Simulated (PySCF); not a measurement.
**C3H4O (methylketene): density, localisation and related maps**

Input file:

```
{"job": {"kind": "sp", "xc": "wB97X", "basis": "def2-TZVP", "d3": "d3bj", "grid": 2}, "charge": 0, "multiplicity": 1}
C     -0.910601    -0.338504    -0.096897
C      0.289437     0.504615     0.234854
C      1.530261     0.181745    -0.064738
O      2.627575    -0.101430    -0.330711
H     -0.622883    -1.261621    -0.619176
H     -1.612419     0.206384    -0.748413
H     -1.457903    -0.629377     0.814008
H      0.172993     1.457239     0.760480
```

Command:

```sh
OMP_NUM_THREADS=1 python redox_run.py task.json out
```

Geometry: PBE0-D3(BJ)/def2-SVP.

Level of theory: DFT single point, gas phase, functional wB97X (PySCF).

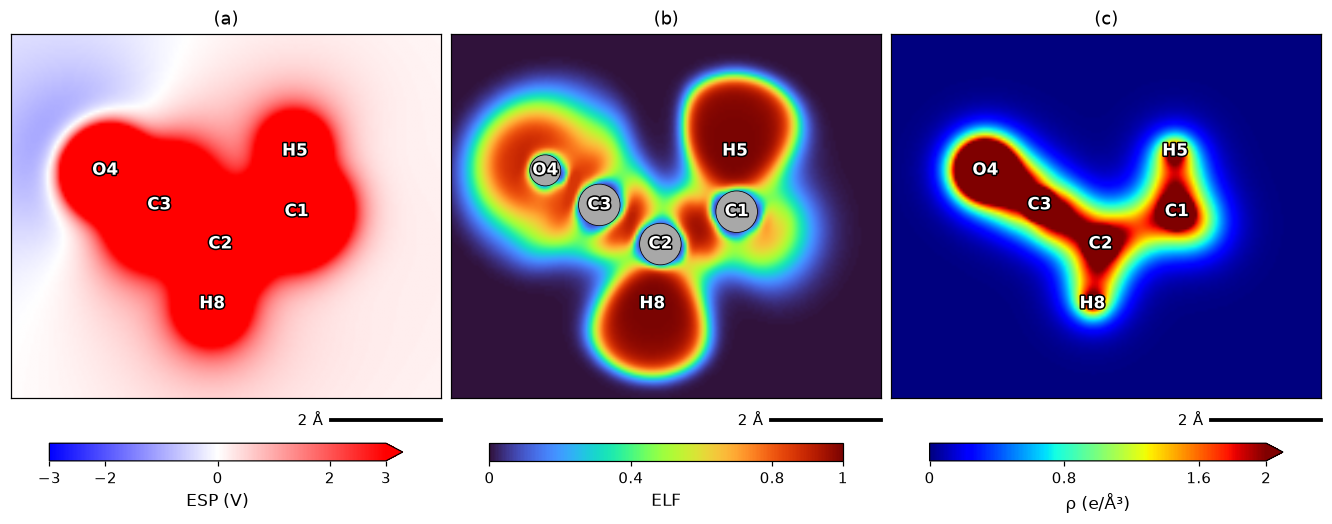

Figure 1. (a) molecular electrostatic potential; (b) electron localisation function; (c) total electron density on the plane of atoms C1, C2 and C3. Grey discs cover the atomic cores in the ELF map.

What do the fields say about this system?

The plane passes through C, O and H nuclei.
C–O (1.16 Å): ρ is about 3.7 e/Å³ halfway; the ELF peaks at about 0.85 between the atoms: a short, multiple covalent bond.
C–C (1.32 Å): ρ at the midpoint is about 2.3 e/Å³; the ELF peaks at about 0.90 between the atoms (a multiple bond).
C–H (1.09 Å): the density is about 1.9 e/Å³ at the midpoint; the ELF climbs to about 1 towards the hydrogen, as it does in any bond to H; an ordinary covalent bond to hydrogen.
C–C (1.50 Å): ρ at the midpoint is about 1.7 e/Å³; the ELF peaks at about 0.95 between the atoms, as expected for localised, covalent bonding.
The ELF also peaks beside O4, away from the bonds: lone-pair regions.
In this plane, outside the dense part of the molecule, the potential is most negative (−1.0 V) near O4.

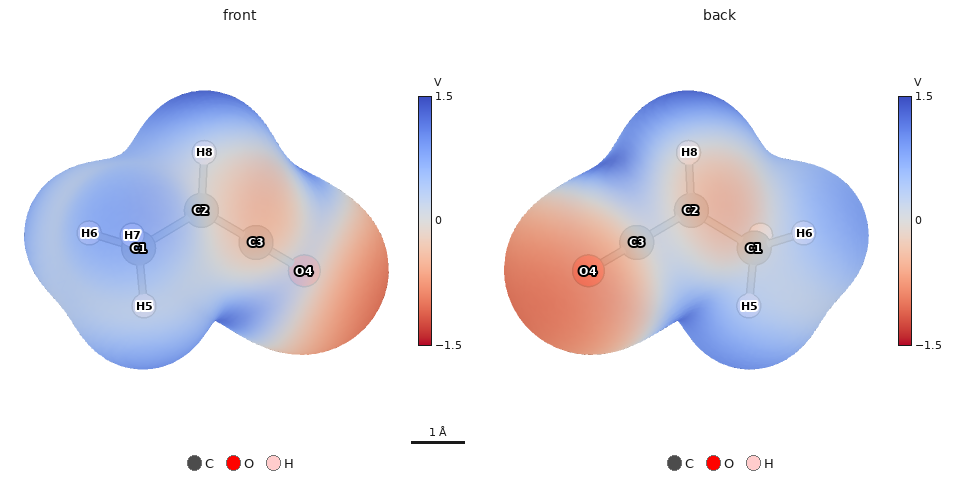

Figure 2. The electrostatic potential painted on the density surface at 0.002 e/bohr³, seen from the front and from behind; the colour scale runs from red (negative) to blue (positive).

Describe the electrostatic potential map.

The most negative region (about −1.0 V) lies over O4, the most positive (about +1.2 V) over C3 and H8.

How polar is the molecule by this calculation?

Its dipole moment is 1.82 D.

Run time: the PySCF run behind this (8 atoms in its input) took 4.6 s of wall time on one thread of Arm Neoverse V2, with a peak memory of 0.56 GiB. The host was shared, so the time is rough.
